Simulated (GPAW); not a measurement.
**Property calculation, with input and output: SiH**

- system: SiH, multiplicity 2, SMILES [SiH]
- method: PBE/dzp, UKS, scalar-relativistic datasets (GPAW 26.7.0)

The geometry comes from this level: GFN2-xTB.

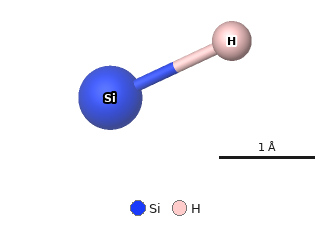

Figure 1. The structure (ball-and-stick view, seen at an oblique angle). Bond lengths as drawn: H–Si 1.52 Å.

**The input (run.py)**
```python
import numpy as np
from ase.io import read
from ase.units import Debye
from gpaw import GPAW

# Geometry
atoms = read('run.xyz')
atoms.center(vacuum=4.5)
atoms.set_initial_magnetic_moments([1.0, 0.0])

# Calculator
gpaw_calc = GPAW(mode='lcao',
                 basis='dzp',
                 h=0.18,
                 xc='PBE',
                 occupations={'name': 'fermi-dirac', 'width': 0.0, 'fixmagmom': True},
                 maxiter=150,
                 symmetry='off',
                 txt='-')
atoms.calc = gpaw_calc

energy = atoms.get_potential_energy()
print(f'Energy = {energy:.5f} eV')
forces = atoms.get_forces()
print('Forces (eV/Ang)')
for symbol, f in zip(atoms.symbols, forces):
    print(f'{symbol:2} {f[0]:9.4f} {f[1]:9.4f} {f[2]:9.4f}')
dipole = atoms.get_dipole_moment() / Debye
print(f'Dipole                  {np.linalg.norm(dipole):.3f} D')
print('Moments:', atoms.get_magnetic_moments().round(3))
```

**File run.xyz**
```
2

Si     0.000000     0.000000     0.000000
H      0.000000     0.000000     1.516560
```

Run on 1 thread of Arm Neoverse V1, 24 GiB of memory available, shared host.

Launched with:
```bash
python run.py > run.log
```

**Output**
```
__  _  _
 | _ |_)|_||  |
 |__||  | ||/\| - 26.7.0

units:  Angstrom and eV
cores:  1
OpenMP: False

Versions:
  Python: 3.12.14
  ASE:    3.29.0
  Numpy:  2.5.5
  Scipy:  1.18.1
  Libxc:  7.0.0

        _gpaw.cpython-312-aarch64-linux-gnu.so

Input parameters:
  mode=LCAO(),
  basis={'default': 'dzp'},
  h=0.18,
  maxiter=150,
  occupations=Occupations(name='fermi-dirac', width=0.0, fixmagmom=True),
  symmetry=Symmetry(point_group=False, time_reversal=False),
  xc=XC(name='PBE')
       .---------------------.
      /|                     |
     / |                     |
    /  |                     |
   /   |                     |
  /    |                     |
 *     |                     |
 |     |                     |
 |     |                     |
 |     |       H             |
 |     |       Si            |
 |     |                     |
 |     |                     |
 |     .---------------------.
 |    /                     /
 |   /                     /
 |  /                     /
 | /                     /
 |/                     /
 *---------------------*

Atoms  # Å, Bohr magnetons
|   | symbol |        x |        y |        z |    initial magnetic moments |
|---|--------|----------|----------|----------|-----------------------------|
| 0 |     Si | 4.500000 | 4.500000 | 4.500000 | ( 0.0000,  0.0000,  1.0000) |
| 1 |      H | 4.500000 | 4.500000 | 6.016560 | ( 0.0000,  0.0000,  0.0000) |

Unit cell  # Å
| periodic |        x |        y |         z |   lengths |    angles |
|----------|----------|----------|-----------|-----------|-----------|
|       no | 9.000000 | 0.000000 |  0.000000 |  9.000000 | 90.000000 |
|       no | 0.000000 | 9.000000 |  0.000000 |  9.000000 | 90.000000 |
|       no | 0.000000 | 0.000000 | 10.516560 | 10.516560 | 90.000000 |

Number of symmetries: 1
Symmetry operations  # r_c * U_cc + t_c -> r_c
|   | kind |            matrix            |
|---|------|------------------------------|
| 0 |  E   |  1, 0, 0,  0, 1, 0,  0, 0, 1 |

BZ-sampling:
  Number of BZ points: 1
  Number of IBZ points: 1

  Monkhorst-Pack size: [1, 1, 1]
  Monkhorst-Pack shift: [0, 0, 0]

K-points  # in reciprocal-cell coordinates
|   |                                coordinates |     weight |
|---|--------------------------------------------|------------|
| 0 | (  0.00000000,   0.00000000,   0.00000000) | 1.00000000 |

basis functions: 18
Spin-components: 2 (collinear spins)
Bands:           5
Projectors:      8
Spin-degeneracy: 1
Datatype:        <class 'float'>

  Storage: CPU
  Wave functions: 1_440 bytes (1_440 per core)

Parallelization:
  kpt:    1
  domain: 1
  band:   1

Density:
  Valence electrons: 5.0
  Components: 2
  Grid points: [52 52 60]
  Charge: 0.0  # |e|

Potential:
  Grid points: [52 52 60]

species:
  Si:
    name:    Silicon
    Z:       14.0
    valence: 4
    core:    10
    charge:  0.0  # [|e|]
    file:    Si.PBE.gz
    compensation charges:
      type: gauss
      rc: 0.33  # [Å]
      lmax: 2
    cutoffs:
      filter: 1.86  # [Å]
      core: 2.06  # [Å]
    projectors
    | kind |    occ | energy [eV] | rcut [Å] |
    |------|--------|-------------|----------|
    |   3s |  2.000 |     -10.812 |    1.058 |
    |   3p |  2.000 |      -4.081 |    1.058 |
    |    s |        |      16.399 |    1.058 |
    |    p |        |      23.130 |    1.058 |
    |    d |        |       0.000 |    1.058 |

    LCAO basis set for Si:
      Name: dzp
      File: Si.dzp.basis.gz
      Number of radial functions: 5
      Number of spherical harmonics: 13
        l=0, rc=6.8594 Bohr: 3s-sz confined orbital
        l=1, rc=9.0625 Bohr: 3p-sz confined orbital
        l=0, rc=3.8906 Bohr: 3s-dz split-valence wave
        l=1, rc=5.2344 Bohr: 3p-dz split-valence wave
        l=2, rc=9.0625 Bohr: d-type Gaussian polarization
      Number of RI-basis functions 0

  H:
    name:    Hydrogen
    Z:       1.0
    valence: 1
    core:    0
    charge:  0.0  # [|e|]
    file:    H.PBE.gz
    compensation charges:
      type: gauss
      rc: 0.15  # [Å]
      lmax: 2
    cutoffs:
      filter: 0.85  # [Å]
      core: 0.53  # [Å]
    projectors
    | kind |    occ | energy [eV] | rcut [Å] |
    |------|--------|-------------|----------|
    |   1s |  1.000 |      -6.494 |    0.476 |
    |    s |        |      20.717 |    0.476 |
    |    p |        |       0.000 |    0.476 |

    LCAO basis set for H:
      Name: dzp
      File: H.dzp.basis.gz
      Number of radial functions: 3
      Number of spherical harmonics: 5
        l=0, rc=6.4219 Bohr: 1s-sz confined orbital
        l=0, rc=3.6094 Bohr: 1s-dz split-valence wave
        l=1, rc=6.4219 Bohr: p-type Gaussian polarization
      Number of RI-basis functions 0

Reference energy: -7898.834412  # eV

eigensolver:
  <gpaw.new.lcao.eigensolver.LCAOEigensolver object at 0xf0a8615904a0>
density mixing:
  MSR1-Mixer
  Pratt-step length: 0.05
  Maximum mixing coefficient: 0.75
  Old densities: 10
  SVD Regularization: 0.005
  Good broyden scale: 1.0
  Trust region scale: 1.0
  Backstep threshold: 4.0
  History deletion threshold: 6.0
  Fourier metric: weight=20.0, sigma=0.015

occupation numbers:
  Fixed magnetic moment: 1.000
  # Zero width

FastPoissonSolver using
    Stencil: 6*3+1=19 point O(h^6) finite-difference Laplacian
    FFT axes: []
    FST axes: [np.int64(0), np.int64(1), np.int64(2)]

xc functional:
  name: PBE with 2 nearest neighbor stencil
interpolation: tri-quintic # 5. degree polynomial

       .---------------------.
      /|                     |
     / |                     |
    /  |                     |
   /   |                     |
  /    |                     |
 *     |                     |
 |     |                     |
 |     |                     |
 |     |       H             |
 |     |       Si            |
 |     |                     |
 |     |                     |
 |     .---------------------.
 |    /                     /
 |   /                     /
 |  /                     /
 | /                     /
 |/                     /
 *---------------------*

Atoms  # Å, Bohr magnetons
|   | symbol |        x |        y |        z |    initial magnetic moments |
|---|--------|----------|----------|----------|-----------------------------|
| 0 |     Si | 4.500000 | 4.500000 | 4.500000 | ( 0.0000,  0.0000,  1.0000) |
| 1 |      H | 4.500000 | 4.500000 | 6.016560 | ( 0.0000,  0.0000,  0.0000) |

Unit cell  # Å
| periodic |        x |        y |         z |   lengths |    angles |
|----------|----------|----------|-----------|-----------|-----------|
|       no | 9.000000 | 0.000000 |  0.000000 |  9.000000 | 90.000000 |
|       no | 0.000000 | 9.000000 |  0.000000 |  9.000000 | 90.000000 |
|       no | 0.000000 | 0.000000 | 10.516560 | 10.516560 | 90.000000 |

Number of symmetries: 1
Symmetry operations  # r_c * U_cc + t_c -> r_c
|   | kind |            matrix            |
|---|------|------------------------------|
| 0 |  E   |  1, 0, 0,  0, 1, 0,  0, 0, 1 |

BZ-sampling:
  Number of BZ points: 1
  Number of IBZ points: 1

  Monkhorst-Pack size: [1, 1, 1]
  Monkhorst-Pack shift: [0, 0, 0]

K-points  # in reciprocal-cell coordinates
|   |                                coordinates |     weight |
|---|--------------------------------------------|------------|
| 0 | (  0.00000000,   0.00000000,   0.00000000) | 1.00000000 |

basis functions: 18
Spin-components: 2 (collinear spins)
Bands:           5
Projectors:      8
Spin-degeneracy: 1
Datatype:        <class 'float'>

  Storage: CPU
  Wave functions: 1_440 bytes (1_440 per core)

Parallelization:
  kpt:    1
  domain: 1
  band:   1

Density:
  Valence electrons: 5.0
  Components: 2
  Grid points: [52 52 60]
  Charge: 0.0  # |e|

Potential:
  Grid points: [52 52 60]

species:
  Si:
    name:    Silicon
    Z:       14.0
    valence: 4
    core:    10
    charge:  0.0  # [|e|]
    file:    Si.PBE.gz
    compensation charges:
      type: gauss
      rc: 0.33  # [Å]
      lmax: 2
    cutoffs:
      filter: 1.86  # [Å]
      core: 2.06  # [Å]
    projectors
    | kind |    occ | energy [eV] | rcut [Å] |
    |------|--------|-------------|----------|
    |   3s |  2.000 |     -10.812 |    1.058 |
    |   3p |  2.000 |      -4.081 |    1.058 |
    |    s |        |      16.399 |    1.058 |
    |    p |        |      23.130 |    1.058 |
    |    d |        |       0.000 |    1.058 |

    LCAO basis set for Si:
      Name: dzp
      File: Si.dzp.basis.gz
      Number of radial functions: 5
      Number of spherical harmonics: 13
        l=0, rc=6.8594 Bohr: 3s-sz confined orbital
        l=1, rc=9.0625 Bohr: 3p-sz confined orbital
        l=0, rc=3.8906 Bohr: 3s-dz split-valence wave
        l=1, rc=5.2344 Bohr: 3p-dz split-valence wave
        l=2, rc=9.0625 Bohr: d-type Gaussian polarization
      Number of RI-basis functions 0

  H:
    name:    Hydrogen
    Z:       1.0
    valence: 1
    core:    0
    charge:  0.0  # [|e|]
    file:    H.PBE.gz
    compensation charges:
      type: gauss
      rc: 0.15  # [Å]
      lmax: 2
    cutoffs:
      filter: 0.85  # [Å]
      core: 0.53  # [Å]
    projectors
    | kind |    occ | energy [eV] | rcut [Å] |
    |------|--------|-------------|----------|
    |   1s |  1.000 |      -6.494 |    0.476 |
    |    s |        |      20.717 |    0.476 |
    |    p |        |       0.000 |    0.476 |

    LCAO basis set for H:
      Name: dzp
      File: H.dzp.basis.gz
      Number of radial functions: 3
      Number of spherical harmonics: 5
        l=0, rc=6.4219 Bohr: 1s-sz confined orbital
        l=0, rc=3.6094 Bohr: 1s-dz split-valence wave
        l=1, rc=6.4219 Bohr: p-type Gaussian polarization
      Number of RI-basis functions 0

Reference energy: -7898.834412  # eV

eigensolver:
  <gpaw.new.lcao.eigensolver.LCAOEigensolver object at 0xf0a8614123c0>
density mixing:
  MSR1-Mixer
  Pratt-step length: 0.05
  Maximum mixing coefficient: 0.75
  Old densities: 10
  SVD Regularization: 0.005
  Good broyden scale: 1.0
  Trust region scale: 1.0
  Backstep threshold: 4.0
  History deletion threshold: 6.0
  Fourier metric: weight=20.0, sigma=0.015

occupation numbers:
  Fixed magnetic moment: 1.000
  # Zero width

FastPoissonSolver using
    Stencil: 6*3+1=19 point O(h^6) finite-difference Laplacian
    FFT axes: []
    FST axes: [np.int64(0), np.int64(1), np.int64(2)]

xc functional:
  name: PBE with 2 nearest neighbor stencil
interpolation: tri-quintic # 5. degree polynomial

Initialization done in: 2.781 s

convergence criteria:
- Maximum [total energy] change in last 3 cyles: 0.0005 eV / valence electron
- Maximum integral of absolute [dens]ity change: 0.0001 electrons / valence electron
- Maximum integral of absolute [eigenst]ate change: 4e-08 eV^2 / valence electron
maximum number of iterations: 150

SCF iterations
|iter     |     time |      energy | eigst |  dens |  magmom |
|---------|----------|-------------|-------|-------|---------|
|iter:   1| 00:00:03 |   -5.084231 |      c|       |  +0.9991|
|iter:   2| 00:00:03 |   -5.030277 |      c| -0.41 |  +0.9991|
|iter:   3| 00:00:04 |   -4.758820 |      c| -0.43 |  +0.9997|
|iter:   4| 00:00:05 |   -4.774029 |      c| -0.96 |  +0.9999|
|iter:   5| 00:00:05 |   -4.778380 |      c| -1.49 |  +1.0000|
|iter:   6| 00:00:06 |   -4.779238 |      c| -1.96 |  +1.0000|
|iter:   7| 00:00:07 |   -4.779297c|      c| -2.59 |  +1.0000|
|iter:   8| 00:00:07 |   -4.779307c|      c| -3.02 |  +1.0000|
|iter:   9| 00:00:08 |   -4.779307c|      c| -3.75 |  +1.0000|
|iter:  10| 00:00:09 |   -4.779307c|      c| -4.29c|  +1.0000|

Converged in 10 steps
SCF loop duration: 6.143 s (0.614 s/step)
Energy contributions relative to reference atoms: (reference = -7898.834412)

Energy contributions:
  Kinetic:           6.657177
  Coulomb:          -6.206211
  Zero:             -0.012450
  External:          0.000000
  Xc:               -5.217823
  Entropy:           0.000000
  Spinorbit:         0.000000
  ----------------------------
  Free energy:      -4.779307
  Extrapolated:     -4.779307

dipole moment: (-0.000000, -0.000000, 0.048855)  # |e|*Ang

Total magnetic moment: (0.000000, 0.000000, 1.000000)

Local magnetic moments
|        x |        y |         z |
|----------|----------|-----------|
| 0.000000 | 0.000000 |  0.290126 |  # Si   0
| 0.000000 | 0.000000 | -0.005957 |  # H    1

Fermi levels: -4.111, -3.773
Eigenvalues  # (at kpt = [0.000, 0.000, 0.000])
| band index |      eig [eV] | occ [0-1] |      eig [eV] | occ [0-1] |
|------------|---------------|-----------|---------------|-----------|
|          0 |       -11.908 |     1.000 |       -11.309 |     1.000 |
|          1 |        -6.502 |     1.000 |        -6.196 |     1.000 |
|          2 |        -4.253 |     1.000 |        -3.576 |     0.000 |
|          3 |        -3.969 |     0.000 |        -2.560 |     0.000 |
|          4 |         1.249 |     0.000 |         1.588 |     0.000 |

Gap: 0.284 eV
Transition (v -> c):
  (s=0, k=0, n=2, [0.00, 0.00, 0.00]) -> (s=0, k=0, n=3, [0.00, 0.00, 0.00])
No difference between direct/indirect transitions
vacuum-level: 0.000  # V
Energy = -4.77931 eV

Forces  # eV/Ang
|        x |        y |        z |
|----------|----------|----------|
| -0.00000 |  0.00000 | -0.69143 |  # Si   0
| -0.00000 | -0.00000 |  0.69688 |  # H    1

Force computation time: 0.142  # s
Forces (eV/Ang)
Si   -0.0000    0.0000   -0.6914
H    -0.0000   -0.0000    0.6969
Dipole                  0.235 D
Moments: [ 0.29  -0.006]
```

**Results in brief**

```tsv
quantity	value
outcome	converged
energy relative to the program's reference atoms	−4.7793 eV
basis functions	18
largest force	0.697 eV/Å
dipole moment	0.23 D
wall time	9.8 s
peak memory	0.61 GiB
```
